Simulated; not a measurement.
# Atoms in PtTe

PtTe, cubic, space group Pm3̄m (No. 221); a = 3.372 Å. This is the relaxed structure, by LDA.

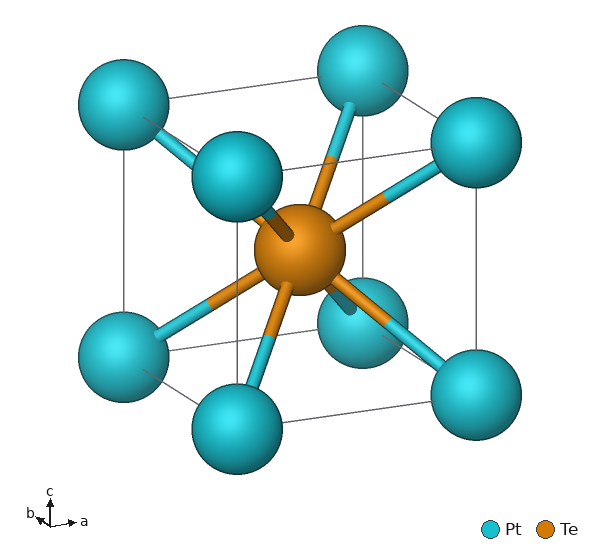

An atom on a face belongs half to this cell, one on an edge a quarter and one at a corner an eighth, since the neighbouring cells share it. That gives:

| element | place | drawn | share of each | atoms |
| --- | --- | --- | --- | --- |
| Pt | at a corner | 8 | 1/8 | 1 |
| Te | inside | 1 | 1 | 1 |

So the cell holds 1 Pt and 1 Te, which is one formula unit of PtTe.

Its volume is 38.33 Å³ and the atoms in it weigh 322.68 u, so the density is 322.68 × 1.6605 / 38.33 = 13.98 g/cm³.

This arrangement was built for the calculation; it isn't taken from a measured crystal.

Run time: 8.2 s on 2 threads of Arm Neoverse V1, shared host (cell relaxation, LDA, TePt, 2 atoms, k-mesh 12×12×12, cutoff 420 eV).
